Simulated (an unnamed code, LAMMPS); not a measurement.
# Li+ PF6- in diethyl carbonate and 1,3-dioxolane at 300 K (100 atoms) in motion, part 3 of 4

Wanted: a short trajectory of Li+ PF6- in diethyl carbonate and 1,3-dioxolane at 300 K (100 atoms) with its pair distributions.

unnamed code; Kohn-Sham DFT, PBE+D4, PAW (set soft_2), plane waves.

The cell: 21 C, 13 O, 42 H, 3 P, 18 F and 3 Li. The network of contacts between molecules at the start is that of the classical potential that made the cell. The density was typed from a rule of thumb and may lie off the real one at this temperature. The Brillouin zone is sampled at Γ only, in a cell whose shortest periodic width is 11 Å.

So far. Step 4 (Dynamics at 300 K): Over the second half of 200 fs the temperature averages 318 K with swings of 17 K r.m.s. From first frame to last H has the largest mean square displacement, 0.68 Å² at the end; the farthest move is 1.85 Å. The run spans 0.20 ps, too short for its means to be equilibrium values.

### 6. Single point at the last frame

The last frame is solved again with fuller output, to read the electronic structure of a thermally displaced geometry.

The input, input.yaml:

```yaml
crystal:
  lattice:
    - [10.57902, 0.0, 0.0]
    - [0.0, 10.57902, 0.0]
    - [0.0, 0.0, 10.57902]
  atoms:
    - { symbol: C, position: [0.15914, 0.08597, 0.40484] }
    - { symbol: C, position: [0.15183, 0.97338, 0.48412] }
    - { symbol: O, position: [0.27708, 0.919, 0.50506] }
    - { symbol: C, position: [0.3109, 0.83169, 0.42173] }
    - { symbol: O, position: [0.25148, 0.78562, 0.33489] }
    - { symbol: O, position: [0.42806, 0.7918, 0.46017] }
    - { symbol: C, position: [0.49166, 0.69003, 0.39557] }
    - { symbol: C, position: [0.63215, 0.71926, 0.3699] }
    - { symbol: H, position: [0.21776, 0.1608, 0.44512] }
    - { symbol: H, position: [0.06944, 0.13565, 0.38337] }
    - { symbol: H, position: [0.21438, 0.06817, 0.3161] }
    - { symbol: H, position: [0.12528, 0.99947, 0.57599] }
    - { symbol: H, position: [0.08441, 0.91074, 0.4444] }
    - { symbol: H, position: [0.48253, 0.6047, 0.45938] }
    - { symbol: H, position: [0.4458, 0.67182, 0.30024] }
    - { symbol: H, position: [0.69146, 0.74484, 0.4468] }
    - { symbol: H, position: [0.63245, 0.8029, 0.31388] }
    - { symbol: H, position: [0.67845, 0.63069, 0.32382] }
    - { symbol: C, position: [0.27655, 0.4323, 0.23853] }
    - { symbol: C, position: [0.17148, 0.43452, 0.13857] }
    - { symbol: O, position: [0.0761, 0.5246, 0.17175] }
    - { symbol: C, position: [0.09067, 0.64562, 0.14038] }
    - { symbol: O, position: [0.15846, 0.68386, 0.0559] }
    - { symbol: O, position: [0.00577, 0.71233, 0.20858] }
    - { symbol: C, position: [0.99449, 0.84022, 0.15547] }
    - { symbol: C, position: [0.89171, 0.89789, 0.23511] }
    - { symbol: H, position: [0.24691, 0.38121, 0.32734] }
    - { symbol: H, position: [0.31457, 0.52578, 0.26051] }
    - { symbol: H, position: [0.35908, 0.38071, 0.2035] }
    - { symbol: H, position: [0.2093, 0.45421, 0.04195] }
    - { symbol: H, position: [0.12626, 0.33893, 0.13951] }
    - { symbol: H, position: [0.0769, 0.89893, 0.17662] }
    - { symbol: H, position: [0.97071, 0.83736, 0.05521] }
    - { symbol: H, position: [0.87434, 0.99777, 0.22558] }
    - { symbol: H, position: [0.92446, 0.89524, 0.334] }
    - { symbol: H, position: [0.80394, 0.84067, 0.23252] }
    - { symbol: C, position: [0.18679, 0.47073, 0.56131] }
    - { symbol: C, position: [0.22282, 0.5296, 0.6869] }
    - { symbol: O, position: [0.35432, 0.57761, 0.66623] }
    - { symbol: C, position: [0.39373, 0.66769, 0.74507] }
    - { symbol: O, position: [0.33559, 0.70285, 0.84225] }
    - { symbol: O, position: [0.50489, 0.70984, 0.70171] }
    - { symbol: C, position: [0.56557, 0.79323, 0.78327] }
    - { symbol: C, position: [0.63912, 0.89503, 0.70365] }
    - { symbol: H, position: [0.15857, 0.54672, 0.49034] }
    - { symbol: H, position: [0.10177, 0.4097, 0.5762] }
    - { symbol: H, position: [0.26958, 0.40974, 0.53585] }
    - { symbol: H, position: [0.17133, 0.61182, 0.71776] }
    - { symbol: H, position: [0.2297, 0.45403, 0.75907] }
    - { symbol: H, position: [0.4926, 0.82355, 0.84792] }
    - { symbol: H, position: [0.63189, 0.73393, 0.8375] }
    - { symbol: H, position: [0.709, 0.94671, 0.75861] }
    - { symbol: H, position: [0.57238, 0.96745, 0.65382] }
    - { symbol: H, position: [0.6886, 0.84946, 0.62513] }
    - { symbol: C, position: [0.88531, 0.53792, 0.80002] }
    - { symbol: C, position: [0.92256, 0.67813, 0.78939] }
    - { symbol: O, position: [0.95202, 0.68815, 0.65259] }
    - { symbol: C, position: [0.88544, 0.59746, 0.59066] }
    - { symbol: O, position: [0.88842, 0.48728, 0.67517] }
    - { symbol: H, position: [0.78679, 0.53306, 0.83445] }
    - { symbol: H, position: [0.94466, 0.48234, 0.87177] }
    - { symbol: H, position: [0.00957, 0.70493, 0.83773] }
    - { symbol: H, position: [0.84298, 0.74235, 0.81408] }
    - { symbol: H, position: [0.78465, 0.61408, 0.58087] }
    - { symbol: H, position: [0.92214, 0.56583, 0.50041] }
    - { symbol: C, position: [0.55487, 0.28104, 0.76436] }
    - { symbol: C, position: [0.51106, 0.36374, 0.87207] }
    - { symbol: O, position: [0.59476, 0.31932, 0.96924] }
    - { symbol: C, position: [0.70661, 0.26385, 0.90557] }
    - { symbol: O, position: [0.68701, 0.28071, 0.77859] }
    - { symbol: H, position: [0.53526, 0.32271, 0.67069] }
    - { symbol: H, position: [0.52471, 0.18108, 0.76117] }
    - { symbol: H, position: [0.40918, 0.35213, 0.89703] }
    - { symbol: H, position: [0.51629, 0.46311, 0.85855] }
    - { symbol: H, position: [0.78787, 0.31665, 0.93467] }
    - { symbol: H, position: [0.71751, 0.16866, 0.93364] }
    - { symbol: P, position: [0.05625, 0.14184, 0.8316] }
    - { symbol: F, position: [0.92635, 0.13149, 0.9182] }
    [... 16 atom lines left out ...]
    - { symbol: F, position: [0.40174, 0.01895, 0.95342] }
    - { symbol: F, position: [0.46279, 0.83843, 0.07125] }
    - { symbol: F, position: [0.58075, 0.02821, 0.07717] }
    - { symbol: Li, position: [0.81756, 0.31088, 0.65017] }
    - { symbol: Li, position: [0.57787, 0.2102, 0.13921] }
    - { symbol: Li, position: [0.268, 0.80747, 0.96304] }
kpoints:
  mp_grid: { grid: [1, 1, 1] }
hamiltonian:
  xc: pbe
  dispersion: d4
scf:
  occupations: { method: gaussian, width: 0.025 }
output:
  forces: true
  stress: true
  populations: true
  dos:
    method: { smearing: { sigma: 0.08 } }
    de: 0.1
    projected: { site_lists: { C: [C], F: [F], H: [H], Li: [Li], O: [O] } }
  eigenvalues: true
  write_density: true
  write_potential: true
  volumetric_format: npy
```

Started as:

```
$ dft run input.yaml --threads 4 --pin off --max-ram 8192MiB --backend cpu --events-out ev --progress --plain --runs-dir out
```

Numbers of over 12 decimals in the logs are rounded to 6 here.

The log of the run:

```text
[...]
Crystal: 100 atoms, lattice volume = 1183.958 Å³
Basis set: ecut = 420 eV, 23031 PW (Γ), exchange–correlation on 144×144×144 points (8 copies of the dense FFT grid, shifted against one another)
Bands: 277, of which v1, the nominal top of the filled ones, is band 177 counted from 1 (176 counted from 0)
Symmetry: 1 space group operations
[...]
k-points: 1
[...]
SCF iter   1: F=—  HF=-30761.426075 eV  |F-HF|=—  |Δ(HF+E_count)|=         —  Δρ=5.08e-3  dr2=4.70e-1  ethr=1.77e-3  ⟨swp⟩=6.0  Hψ=1284  notcnv=0  defer=71
[...]
SCF iter  10: F=-30761.253234 eV  HF=-30761.253234 eV  |F-HF|=2.33e-8  |Δ(HF+E_count)|=   1.42e-8  Δρ=2.61e-6  dr2=7.30e-8  ethr=2.82e-11  ⟨swp⟩=24.0  Hψ=2923  notcnv=0
[...]
SCF 1 converged in 10 iterations: F = -30761.253234 eV  dr2 = 7.30e-8
[...]
WARN: The input density's exchange-correlation potential varies sharply where the density is thin. Do not read a vacuum level from v_tot or v_xc, or from such a field of the output density. On a cell that repeats whose density bears no net charge and no dipole along the vacuum's axis use v_es (v_loc + v_h of the components); [...]
SCF converged after 10 iterations
Free energy (F): -30761.253234 eV
[...]
Internal energy: -30761.253234 eV  (E = F + TS)
E sigma→0 (E₀):  -30761.253234 eV
Fermi energy:    1.362264 eV
[...]
--- Forces (eV/Å), atoms counted from 1 ---
  atom   1  C      1.26119796     2.03598162    -1.99089313
  atom   2  C      0.68860486     0.23884976     0.20172533
  atom   3  O     -0.69764081     0.16777364    -0.31400625
  atom   4  C      1.23610915    -1.55971356     0.10213778
  atom   5  O     -0.22430013     0.29312796     0.05725112
  atom   6  O      0.08106019     0.39999679    -0.16779908
  atom   7  C      0.01191761    -1.00232405    -0.21145124
  atom   8  C     -0.67265128    -1.79176222    -0.79165656
  atom   9  H      0.13601531     0.11741493     0.65026954
  atom  10  H      0.06698446    -0.66757016     0.01561199
  atom  11  H     -0.87154300    -0.14117044     0.23634708
  atom  12  H     -0.67172855     0.19755985     1.56229104
  atom  13  H     -0.40554219    -1.39470889    -0.28387380
  atom  14  H     -0.07672540     0.63377062    -0.72674684
[...]
atom  99  Li     0.13377344     0.07003285    -0.01443608
  atom 100  Li    -0.20860884    -0.06871957     0.52158639
  max |Σ_I F_I| component: 1.51e-4 eV/Å
--- Stress (GPa, compression-positive) ---
        0.106563       0.650761       0.196058
        0.650761       0.070901       0.796958
        0.196059       0.796956       0.075091
  P = ⅓ Tr σ = 0.0842 GPa (0.842 kbar)
--- Band table (eV) ---
[...]
--- Löwdin populations: 100 sites ---
  site symbol       q [e]
     0      C      4.4659
     1      C      4.0645
     2      O      6.2633
[...]
99     Li      2.1921
  spilling = 0.011916 (of n_electrons = 354.000000)
```

Wall time 13 s (4 threads of Arm Neoverse V2, shared host); peak memory 1.4 GiB; 48 s of CPU time.

The program notes that the exchange-correlation potential is rough where the density is thin.

The run gave:

```
free energy                                      : -30761.2532 eV
free energy per atom                             : -307.6125 eV/atom
SCF cycles                                       : 10
pressure                                         : 0.08418 GPa
r.m.s. force component                           : 0.7033 eV/Å
longest force                                    : 3.114 eV/Å
Fermi energy                                     : 1.362 eV
gap (highest filled to lowest empty level) : 4.968 eV
spilling of the projection                       : 0.01192
```

Length of the force by element:

```
element  coordination  atoms  mean length of the force (eV/Å)  spread   least   most
      C           all     21                             1.65   0.625   0.656   3.11
      F           all     18                            0.735   0.336   0.276   1.71
      H           all     42                            0.873   0.473  0.0908   1.84
     Li           all      3                            0.363   0.169   0.152  0.566
      O           all     13                             1.08   0.526   0.373   1.94
      P           all      3                             1.64   0.917   0.746   2.90
```

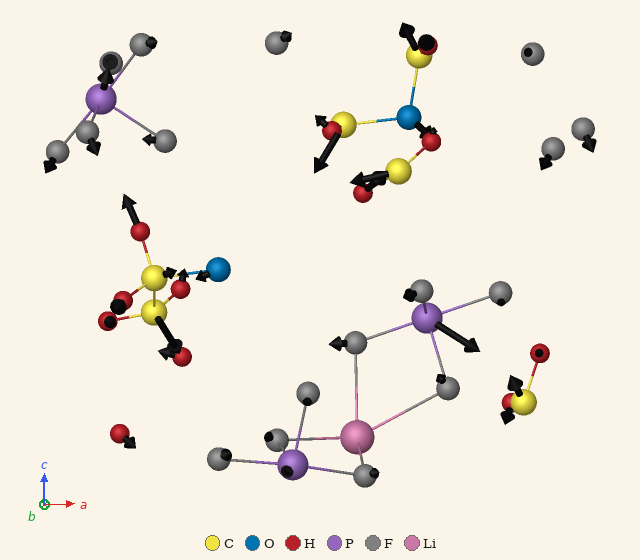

Forces as arrows; the longest in the cell is 3.11 eV/Å. Drawn is a slice 4 Å thick, seen along the normal of the ac plane. Bonds to atoms that aren't drawn are left out.

Löwdin charges by element (they lack the spilled electrons, 0.042 e an atom on average):

```
element  coordination  atoms  mean charge (e)  spread   least    most
      C           all     21          -0.0404   0.364  -0.466   0.733
      F           all     18           -0.466  0.0144  -0.494  -0.438
      H           all     42            0.197  0.0178   0.168   0.238
     Li           all      3            0.800  0.0059   0.793   0.808
      O           all     13           -0.344  0.0958  -0.525  -0.223
      P           all      3             2.42  0.0184    2.39    2.44
```

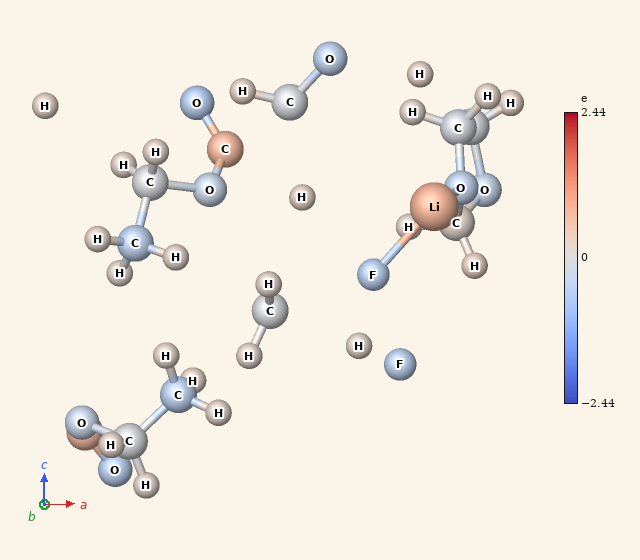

Atoms coloured by Löwdin charge. Drawn is a slice 4 Å thick, seen along the normal of the ac plane. Bonds to atoms that aren't drawn are left out.

States in the cell by windows of 1 eV, zero at the Fermi level; the larger projections on atomic orbitals stand beside the total:

```
from (eV)  to (eV)  total   F p   C p   O p  H s
      -14      -13    0.8   0.3   0.1   0.1  0.1
      -13      -12   19.1   3.2   2.7   2.9  2.8
      -12      -11    4.8   0.1   0.9   0.6  1.4
      -11      -10   13.0   3.6   2.4   2.5  1.4
      -10       -9   28.5   8.9   6.6   5.9  2.2
       -9       -8   17.4   5.7   4.5   4.0  1.6
       -8       -7   35.7  18.4   7.7   5.1  2.8
       -7       -6   34.4  16.2   8.6   5.2  3.2
       -6       -5   49.7  24.8  11.7   6.4  5.4
       -5       -4   35.2  14.6   8.2   6.9  4.8
       -4       -3   24.0   4.0   3.8  12.4  3.4
       -3       -2    7.5   0.0   0.7   5.7  0.9
       -2        2    0.0   0.0   0.0   0.0  0.0
        2        3    4.0   0.1   1.2   0.8  0.5
        3        4   13.2   0.5   3.2   1.3  2.1
        4        5   20.5   0.7   4.4   1.3  4.1
```

The curve was stored every 0.100 eV, coarse against its broadening of 0.08 eV, so these counts are rough.

Between -26 and -14 eV lie 64 more states.

The stored curve holds about 334 of the 354 electrons; the rest, give or take the few that broadening carries across the Fermi level, lie in deeper levels below its range.

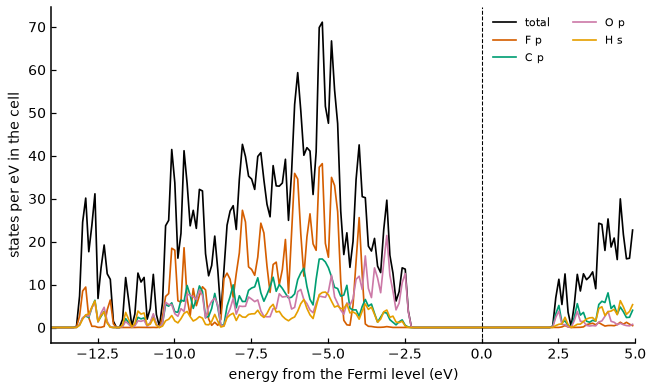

Total and projected density of states, with the broadening of the input.

Not all projections were asked for or kept, so they needn't add up to the total.

The levels nearest the highest filled one (over half full), pooled over k-points and spins:

```
level less the highest filled one (eV)  occupation
                                -0.671           2
                                -0.571           2
                                -0.568           2
                                -0.382           2
                                -0.141           2
                                     0           2
                                  4.97           0
                                  5.20           0
                                  5.58           0
                                  5.78           0
                                  5.95           0
                                  6.11           0
```

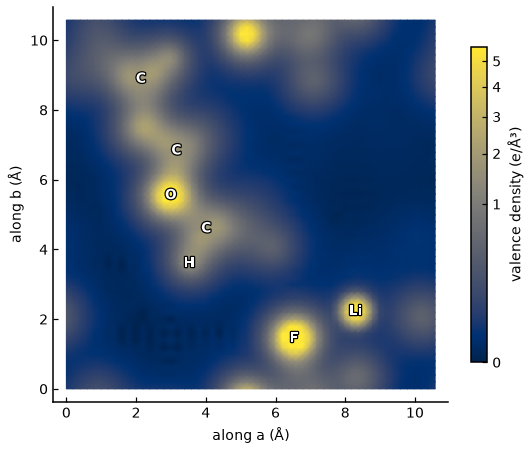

Valence density in the ab plane at fractional z = 0.155, with atoms of C and O and H and F and Li within 0.2 Å of it. It is the smooth field of the valence electrons, not physical close to the nuclei. The map starts off the cell's origin, so that atoms lie inside it. The colour scale is stretched toward low values.

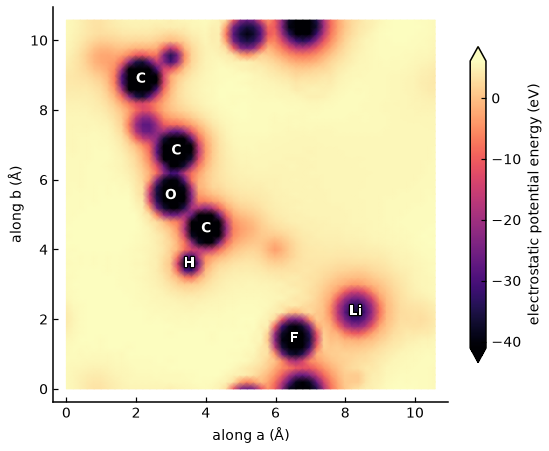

Electrostatic potential energy in the ab plane at fractional z = 0.155, with atoms of C and O and H and F and Li within 0.2 Å of it. With pseudopotentials it is smooth inside the atoms' cores, unlike the true potential. The map starts off the cell's origin, so that atoms lie inside it.

Mean Löwdin charges: C -0.04, F -0.47, H +0.20, Li +0.80, O -0.34, P +2.42 e (they miss 1.2 % of the electrons, so they add up to more than the cell's charge).

The surroundings of C1, which bears the longest force, nearest first, numbered as they follow in the input and with coordinates relative to it.

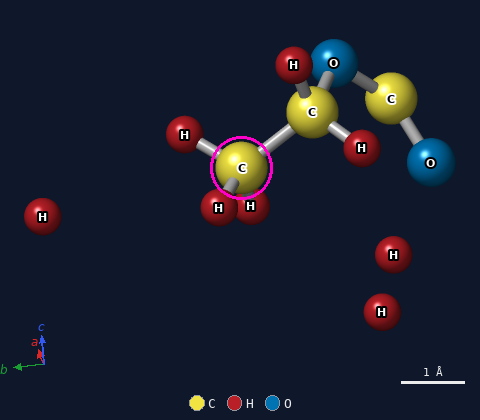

The atoms of the table, within 3.4 Å (arrows a, b, c point along x, y, z); some may hide others; the central atom is ringed.

```
atom      x      y      z  distance (Å)  Löwdin charge (e)     Fx     Fy  Fz (eV/Å)
  C1   0.00   0.00   0.00          0.00              -0.47   1.26   2.04      -1.99
  H9   0.62   0.79   0.43          1.09               0.19   0.14   0.12       0.65
 H10  -0.95   0.53  -0.23          1.11               0.21   0.07  -0.67       0.02
 H11   0.58  -0.19  -0.94          1.12               0.19  -0.87  -0.14       0.24
  C2  -0.08  -1.19   0.84          1.46              -0.06   0.69   0.24       0.20
 H13  -0.79  -1.85   0.42          2.06               0.20  -0.41  -1.39      -0.28
 H12  -0.36  -0.92   1.81          2.06               0.24  -0.67   0.20       1.56
  O3   1.25  -1.77   1.06          2.41              -0.26  -0.70   0.17      -0.31
  C4   1.61  -2.69   0.18          3.14               0.71   1.24  -1.56       0.10
 H32  -0.87  -1.98  -2.41          3.24               0.21   0.53  -0.52      -0.47
 H35  -2.48  -2.02  -0.75          3.29               0.18  -0.05  -0.33       0.04
 H27   0.93   3.12  -0.82          3.36               0.18   0.14   0.68      -0.82
  O5   0.98  -3.18  -0.74          3.41              -0.45  -0.22   0.29       0.06
```

(Continued in part 4 of 4.)

[Logs are printed without paths, hosts, clocks, repeated set-up lines and the standing remarks that a program may print on its own settings, such as how far it seeks lower states.]

[Hosts, paths, dates, database ids (printed as entryN), source tags and the programs' standing remarks are cut or masked in the printed files.]
